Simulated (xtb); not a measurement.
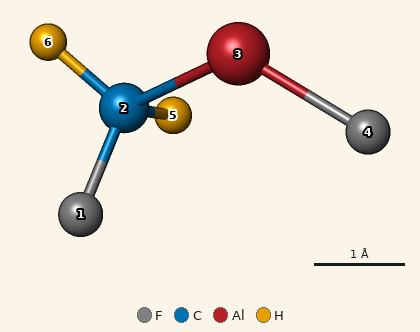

Figure 1. The starting structure (ball-and-stick view, seen at a tilt; atoms are numbered from 1 in the order of the input). Sticks mark near contacts. Bond lengths as drawn: Al–C 1.97 Å, Al–F 1.74 Å, C–F 1.34 Å and C–H 1.12 Å.

Geometry relaxation, with input and output: CH₂AlF₂ (charge −1) (part 1 of 4)

- system: CH₂AlF₂, charge −1
- method: GFN2-xTB, ALPB solvent water (xtb 6.7.1)

## The input (struc.xyz)
```
6
start
F     -1.439900     0.899800     0.634300
C     -0.354100     0.838100    -0.154800
Al     0.457700    -0.939100     0.122500
F     -0.357000    -2.431300    -0.240800
H     -0.619300     0.944500    -1.241700
H      0.365900     1.654300     0.129700
```

## File .CHRG
```
-1
```

## File .UHF
```
0
```

Launched with:
```bash
xtb struc.xyz --alpb water --ohess --gfn 2 > out.txt
```

## Log
```
* xtb version 6.7.1
   ID    Z sym.   atoms
    1    9 F      1, 4
    2    6 C      2
    3   13 Al     3
    4    1 H      5, 6

           -------------------------------------------------
          |                Calculation Setup                |
           -------------------------------------------------

          program call               : xtb struc.xyz --alpb water --ohess --gfn 2
          coordinate file            : struc.xyz
          omp threads                :                     1

           -------------------------------------------------
          |                 G F N 2 - x T B                 |
           -------------------------------------------------

      * Hamiltonian:
        H0-scaling (s, p, d)           1.850000    2.230000    2.230000
        zeta-weighting                 0.500000
      * Dispersion:
        s8                             2.700000
        a1                             0.520000
        a2                             5.000000
        s9                             5.000000
      * Repulsion:
        kExp                           1.500000    1.000000
        rExp                           1.000000
      * Coulomb:
        alpha                          2.000000
        third order                    shell-resolved
        anisotropic                    true
        a3                             3.000000
        a5                             4.000000
        cn-shift                       1.200000
        cn-exp                         4.000000
        max-rad                        5.000000

      * Solvation model:               ALPB
        Solvent                        water
        Parameter file                 internal GFN2-xTB/ALPB
        Dielectric constant                8.0200E+01
        Reference state                gsolv [1 M gas/solution]
        Free energy shift                  1.0808E-03 Eh       6.7819E-01 kcal/mol
        Temperature                        2.9815E+02 K
        Density                            1.0000E+00 kg/L
        Solvent mass                       1.8000E+01 g/mol
        Interaction kernel             P16
        Born radius scaling (c1)           1.4744E+00
        Born radii integrator          GBOBC
        Born offset                        0.0000E+00 a0       0.0000E+00 AA
        H-bond correction              true
        Ion screening                  false
        Surface tension                    1.0000E-05 Eh       1.5569E+01 dyn/cm
        Grid points                               230 per atom

          ...................................................
          :                      SETUP                      :
          :.................................................:
          :  # basis functions                  24          :
          :  # atomic orbitals                  23          :
          :  # shells                           11          :
          :  # electrons                        24          :
          :  max. iterations                   250          :
          :  Hamiltonian                  GFN2-xTB          :
          :  restarted?                      false          :
          :  GBSA solvation                   true          :
          :  PC potential                    false          :
          :  electronic temp.          300.0000000     K    :
          :  accuracy                    1.0000000          :
          :  -> integral cutoff          0.2500000E+02      :
          :  -> integral neglect         0.1000000E-07      :
          :  -> SCF convergence          0.1000000E-05 Eh   :
          :  -> wf. convergence          0.1000000E-03 e    :
          :  Broyden damping             0.4000000          :
          :  net charge                         -1          :
          :  unpaired electrons                  0          :
          ...................................................

 iter      E             dE          RMSdq      gap      omega  full diag
   1    -13.9260307 -0.139260E+02  0.116E+01    1.73       0.0  T
   2    -13.9998988 -0.738680E-01  0.143E+01    1.63       1.0  T
   3    -14.0046417 -0.474287E-02  0.118E+01    1.66       1.0  T
   4    -13.9694698  0.351718E-01  0.138E+01    1.78       1.0  T
   5    -14.0068356 -0.373658E-01  0.378E+00    1.83       1.0  T
   6    -14.0086663 -0.183070E-02  0.787E-01    1.78       1.0  T
   7    -14.0086734 -0.712467E-05  0.892E-01    1.78       1.0  T
   8    -14.0087177 -0.442713E-04  0.253E-01    1.75       1.0  T
   9    -14.0087252 -0.745825E-05  0.658E-02    1.76       1.0  T
  10    -14.0087254 -0.276972E-06  0.544E-02    1.76       1.0  T
  11    -14.0087261 -0.698580E-06  0.170E-02    1.76       2.4  T
  12    -14.0087263 -0.118447E-06  0.112E-02    1.76       3.7  T
  13    -14.0087263 -0.425788E-07  0.726E-04    1.76      56.3  T
  14    -14.0087263 -0.137565E-09  0.843E-04    1.76      48.5  T

   *** convergence criteria satisfied after 14 iterations ***

         #    Occupation            Energy/Eh            Energy/eV
      -------------------------------------------------------------
         1        2.0000           -0.7808440             -21.2478
       ...           ...                  ...                  ...
         6        2.0000           -0.4797752             -13.0553
         7        2.0000           -0.4287176             -11.6660
         8        2.0000           -0.4251655             -11.5693
         9        2.0000           -0.4238177             -11.5327
        10        2.0000           -0.4195765             -11.4173
        11        2.0000           -0.3379971              -9.1974
        12        2.0000           -0.1878948              -5.1129 (HOMO)
        13                         -0.1230925              -3.3495 (LUMO)
        14                         -0.0726234              -1.9762
        15                         -0.0103348              -0.2812
        16                         -0.0042348              -0.1152
        17                          0.0049068               0.1335
       ...                                ...                  ...
        23                          0.7998896              21.7661
      -------------------------------------------------------------
                  HL-Gap            0.0648023 Eh            1.7634 eV
             Fermi-level           -0.1554936 Eh           -4.2312 eV

 SCC (total)                   0 d,  0 h,  0 min,  0.005 sec
 SCC setup                      ...        0 min,  0.000 sec (  4.249%)
 Dispersion                     ...        0 min,  0.000 sec (  0.644%)
 classical contributions        ...        0 min,  0.000 sec (  0.177%)
 integral evaluation            ...        0 min,  0.001 sec ( 12.693%)
 iterations                     ...        0 min,  0.003 sec ( 58.113%)
 molecular gradient             ...        0 min,  0.001 sec ( 22.455%)
 printout                       ...        0 min,  0.000 sec (  1.447%)

         :::::::::::::::::::::::::::::::::::::::::::::::::::::
         ::                     SUMMARY                     ::
         :::::::::::::::::::::::::::::::::::::::::::::::::::::
         :: total energy             -13.955247603704 Eh    ::
         :: total w/o Gsasa/hb       -13.955027839523 Eh    ::
         :: gradient norm              0.100667568523 Eh/a0 ::
         :: HOMO-LUMO gap              1.763361459814 eV    ::
         ::.................................................::
         :: SCC energy               -14.008726033897 Eh    ::
         :: -> isotropic ES            0.158547056256 Eh    ::
         :: -> anisotropic ES         -0.005708967755 Eh    ::
         :: -> anisotropic XC         -0.001068122752 Eh    ::
         :: -> dispersion             -0.002807948877 Eh    ::
         :: -> Gsolv                  -0.089621666004 Eh    ::
         ::    -> Gelec               -0.089401901822 Eh    ::
         ::    -> Gsasa                0.001977095599 Eh    ::
         ::    -> Ghb                 -0.003277619478 Eh    ::
         ::    -> Gshift               0.001080759698 Eh    ::
         :: repulsion energy           0.053478430193 Eh    ::
         :: add. restraining           0.000000000000 Eh    ::
         :: total charge              -1.000000000000 e     ::
         :::::::::::::::::::::::::::::::::::::::::::::::::::::

      -----------------------------------------------------------
     |                   =====================                   |
     |                        A N C O P T                        |
     |                   =====================                   |
     |               Approximate Normal Coordinate               |
     |                Rational Function Optimizer                |
      -----------------------------------------------------------
      -----------------------------------------------------------
     |                   =====================                   |
     |                        A N C O P T                        |
     |                   =====================                   |
     |               Approximate Normal Coordinate               |
     |                Rational Function Optimizer                |
      -----------------------------------------------------------

          ...................................................
          :                      SETUP                      :
          :.................................................:
          :   optimization level            normal          :
          :   max. optcycles                   200          :
          :   ANC micro-cycles                  20          :
          :   degrees of freedom                12          :
          :.................................................:
          :   RF solver                   davidson          :
          :   write xtbopt.log                true          :
          :   linear?                        false          :
          :   energy convergence         0.5000000E-05 Eh   :
          :   grad. convergence          0.1000000E-02 Eh/α :
          :   maxmium RF displ.          1.0000000          :
          :   Hlow (freq-cutoff)         0.1000000E-01      :
          :   Hmax (freq-cutoff)         5.0000000          :
          :   S6 in model hess.         20.0000000          :
          ...................................................

generating ANC from exact Hessian ...
Using Lindh-Hessian (1995)
 Shifting diagonal of input Hessian by    3.1709064392547821E-003
 Lowest  eigenvalues of input Hessian
    0.000000    0.000000    0.000000    0.000000    0.000000    0.000000
    0.010000    0.015997    0.033398    0.039586    0.083142    0.125167
    0.138752    0.312566    0.705141    0.977580    1.057005    1.491126
 Highest eigenvalues
    0.138752    0.312566    0.705141    0.977580    1.057005    1.491126

........................................................................
.............................. CYCLE    1 ..............................
........................................................................

 iter      E             dE          RMSdq      gap      omega  full diag
   1    -14.0087263 -0.140087E+02  0.145E-04    1.76       0.0  T
   2    -14.0087263  0.129727E-10  0.160E-04    1.76     255.6  T
   3    -14.0087263 -0.618350E-11  0.103E-04    1.76     395.7  T
     SCC iter.                  ...        0 min,  0.001 sec
     gradient                   ...        0 min,  0.001 sec
 * total energy  :   -13.9552476 Eh     change       -0.5986855E-10 Eh
   gradient norm :     0.1006668 Eh/α   predicted     0.0000000E+00 (-100.00%)
   displ. norm   :     0.4898948 α      lambda       -0.3547913E-01
   maximum displ.:     0.4349620 α      in ANC's #5, #6, #8, ...

........................................................................
.............................. CYCLE    2 ..............................
........................................................................

 iter      E             dE          RMSdq      gap      omega  full diag
   1    -14.0193680 -0.140194E+02  0.239E+00    1.86       0.0  T
   2    -14.0206119 -0.124390E-02  0.360E+00    1.96       1.0  T
   3    -14.0207140 -0.102011E-03  0.357E+00    1.96       1.0  T
   4    -14.0210918 -0.377891E-03  0.373E+00    1.96       1.0  T
   5    -14.0215503 -0.458454E-03  0.303E-01    1.92       1.0  T
   6    -14.0215986 -0.482778E-04  0.129E-01    1.91       1.0  T
   7    -14.0215994 -0.796999E-06  0.514E-02    1.92       1.0  T
   8    -14.0215997 -0.312930E-06  0.136E-02    1.91       3.0  T
   9    -14.0215998 -0.960635E-07  0.609E-03    1.91       6.7  T
  10    -14.0215998 -0.428611E-08  0.415E-03    1.91       9.8  T
  11    -14.0215998 -0.451222E-08  0.207E-03    1.91      19.7  T
  12    -14.0215998 -0.190003E-08  0.290E-04    1.91     140.8  T
  13    -14.0215998 -0.364526E-10  0.818E-05    1.91     499.2  T
     SCC iter.                  ...        0 min,  0.002 sec
     gradient                   ...        0 min,  0.001 sec
 * total energy  :   -13.9792178 Eh     change       -0.2397022E-01 Eh
   gradient norm :     0.0496756 Eh/α   predicted    -0.2199702E-01 (  -8.23%)
   displ. norm   :     0.4840996 α      lambda       -0.1421388E-01
   maximum displ.:     0.2573871 α      in ANC's #3, #5, #4, ...

........................................................................
.............................. CYCLE    3 ..............................
........................................................................

 iter      E             dE          RMSdq      gap      omega  full diag
   1    -14.0221061 -0.140221E+02  0.245E+00    2.07       0.0  T
   2    -14.0238827 -0.177657E-02  0.411E+00    2.15       1.0  T
   3    -14.0235262  0.356458E-03  0.424E+00    2.15       1.0  T
   4    -14.0234048  0.121402E-03  0.421E+00    2.15       1.0  T
   5    -14.0244437 -0.103894E-02  0.927E-01    2.16       1.0  T
   6    -14.0246239 -0.180168E-03  0.173E-01    2.14       1.0  T
   7    -14.0246318 -0.789799E-05  0.113E-01    2.14       1.0  T
   8    -14.0246336 -0.182278E-05  0.538E-02    2.14       1.0  T
   9    -14.0246340 -0.367146E-06  0.104E-02    2.14       3.9  T
  10    -14.0246340 -0.224360E-07  0.467E-03    2.14       8.7  T
  11    -14.0246340 -0.830619E-08  0.904E-04    2.14      45.1  T
  12    -14.0246340 -0.243849E-09  0.189E-04    2.14     216.1  T
     SCC iter.                  ...        0 min,  0.002 sec
     gradient                   ...        0 min,  0.001 sec
 * total energy  :   -13.9876030 Eh     change       -0.8385226E-02 Eh
   gradient norm :     0.0208751 Eh/α   predicted    -0.8772478E-02 (   4.62%)
   displ. norm   :     0.1602543 α      lambda       -0.1218131E-02
   maximum displ.:     0.1278911 α      in ANC's #4, #1, #5, ...

........................................................................
.............................. CYCLE    4 ..............................
........................................................................

 iter      E             dE          RMSdq      gap      omega  full diag
   1    -14.0260605 -0.140261E+02  0.611E-01    2.17       0.0  T
   2    -14.0260644 -0.387064E-05  0.819E-01    2.18       1.0  T
   3    -14.0261769 -0.112510E-03  0.745E-01    2.18       1.0  T
   4    -14.0261548  0.221322E-04  0.920E-01    2.18       1.0  T
   5    -14.0261839 -0.291480E-04  0.200E-01    2.19       1.0  T
   6    -14.0261884 -0.446936E-05  0.453E-02    2.19       1.0  T
   7    -14.0261888 -0.391384E-06  0.190E-02    2.19       2.2  T
   8    -14.0261888 -0.253833E-07  0.333E-03    2.19      12.2  T
   9    -14.0261888 -0.824587E-08  0.193E-03    2.19      21.2  T
  10    -14.0261888 -0.490246E-09  0.103E-03    2.19      39.6  T
  11    -14.0261888 -0.284526E-09  0.438E-04    2.19      93.3  T
  12    -14.0261888 -0.477929E-10  0.436E-05    2.19     936.9  T
     SCC iter.                  ...        0 min,  0.002 sec
     gradient                   ...        0 min,  0.001 sec
 * total energy  :   -13.9884651 Eh     change       -0.8620696E-03 Eh
   gradient norm :     0.0180650 Eh/α   predicted    -0.6247081E-03 ( -27.53%)
   displ. norm   :     0.1854411 α      lambda       -0.1095817E-02
   maximum displ.:     0.1681602 α      in ANC's #4, #1, #2, ...
```

Run time: the xtb run behind this (6 atoms in its input) needed 0.21 s of wall time on one thread of Intel Xeon Platinum 8259CL (Skylake/Cascade Lake). The host was shared with other jobs.
